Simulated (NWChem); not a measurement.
## Si$_{2}$H$_{3}$OF$_{3}$: energy and gradient calculation

Si$_{2}$H$_{3}$OF$_{3}$, SMILES F[SiH2]O[SiH](F)F, computed with B3LYP/6-311+G**, RKS (NWChem 7.3.0).

The geometry comes from this level: PBE0-D4/def2-TZVP.

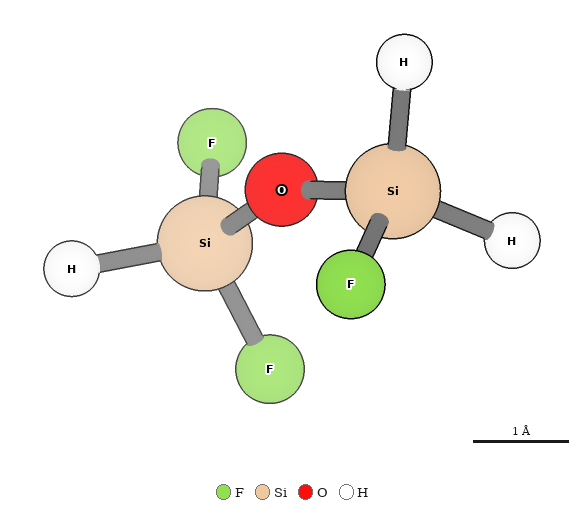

The input geometry (ball-and-stick view, seen at a tilt). Bond lengths as drawn: F–Si 1.58 to 1.59 Å, H–Si 1.46 to 1.48 Å and O–Si 1.61 to 1.63 Å.

Input
```python
from ase.io import read
from ase.calculators.nwchem import NWChem

system = read('f3h3osi2.xyz')

calc = NWChem(
    label='f3h3osi2',
    theory='dft',
    memory='2200 mb',
    basis='6-311+G**',
    basispar='spherical bse',
    dft={'xc': 'b3lyp', 'mult': '1', 'grid': 'fine', 'convergence': 'energy 1e-08', 'iterations': '100', 'mulliken': None},
)
system.calc = calc

forces = system.get_forces()
print("Total energy (eV):", round(system.get_potential_energy(), 6))
print("forces (eV/A):")
for s, f in zip(system.symbols, forces):
    print(f"{s:2s} {f[0]:10.5f} {f[1]:10.5f} {f[2]:10.5f}")
print("dipole (e A):", system.get_dipole_moment().round(4))
```

File f3h3osi2.xyz
```
9

F     -0.304800    -2.387300     0.791500
Si     0.768900    -1.391000     0.172100
O      0.203300     0.127000     0.315300
Si    -0.687900     1.394200    -0.105800
F     -1.497100     1.065300    -1.423200
F      0.272200     2.602300    -0.438000
H      2.007200    -1.501900     0.965100
H      0.940500    -1.738400    -1.252600
H     -1.613900     1.783400     0.958500
```

File f3h3osi2.nwi
```
title "f3h3osi2"

permanent_dir f3h3osi2

scratch_dir f3h3osi2

start f3h3osi2

geometry units angstrom nocenter noautosym noautoz
  F  -3.0480000000000002e-01 -2.3873000000000002e+00 7.9149999999999998e-01
  Si 7.6890000000000003e-01 -1.3910000000000000e+00 1.7210000000000000e-01
  O  2.0330000000000001e-01 1.2700000000000000e-01 3.1530000000000002e-01
  Si -6.8789999999999996e-01 1.3942000000000001e+00 -1.0580000000000001e-01
  F  -1.4971000000000001e+00 1.0652999999999999e+00 -1.4232000000000000e+00
  F  2.7220000000000000e-01 2.6023000000000001e+00 -4.3800000000000000e-01
  H  2.0072000000000001e+00 -1.5019000000000000e+00 9.6509999999999996e-01
  H  9.4050000000000000e-01 -1.7383999999999999e+00 -1.2525999999999999e+00
  H  -1.6138999999999999e+00 1.7834000000000001e+00 9.5850000000000002e-01
end

memory 2200 mb

basis spherical bse noprint
   * library 6-311+G**
end

dft
  xc b3lyp
  mult 1
  grid fine
  convergence energy 1e-08
  iterations 100
  mulliken
end

task dft gradient
```

Launched with:
```bash
export ASE_NWCHEM_COMMAND="nwchem PREFIX.nwi > PREFIX.nwo"
python run.py
```

The program's output
```
Total energy (eV): -26014.03813
forces (eV/A):
F    -0.69888   -0.65075    0.39497
Si    1.08938   -0.00211   -0.40706
O     0.03533    0.07292    0.07317
Si   -0.47257    0.01430    1.08171
F    -0.51288   -0.21500   -0.86255
F     0.61028    0.78275   -0.23443
H    -0.05168   -0.00900   -0.01661
H    -0.02844    0.00494    0.03651
H     0.02941    0.00190   -0.06582
dipole (e A): [ 0.1601 -0.0546  0.1262]
```

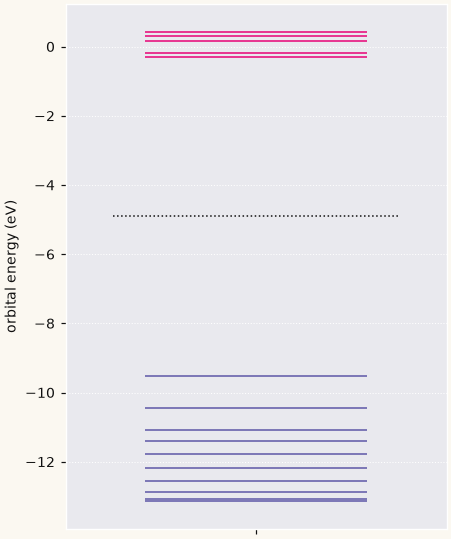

Orbital energies near the frontier; the dotted line parts filled from empty levels, and levels within 0.02 eV of each other stand side by side. Highest filled −9.53 eV, lowest empty −0.29 eV, 9.24 eV apart.

Summary

```csv
quantity,value
outcome,converged
total energy,−955.998276 hartree
basis functions,166
largest force,1.181 eV/Å
HOMO,−9.53 eV
LUMO,−0.29 eV
dipole moment,1.01 D
hardware,"1 thread of Intel Xeon (Granite Rapids), 16 GiB of memory available, shared host"
wall time,50 s
peak memory,0.14 GiB
```
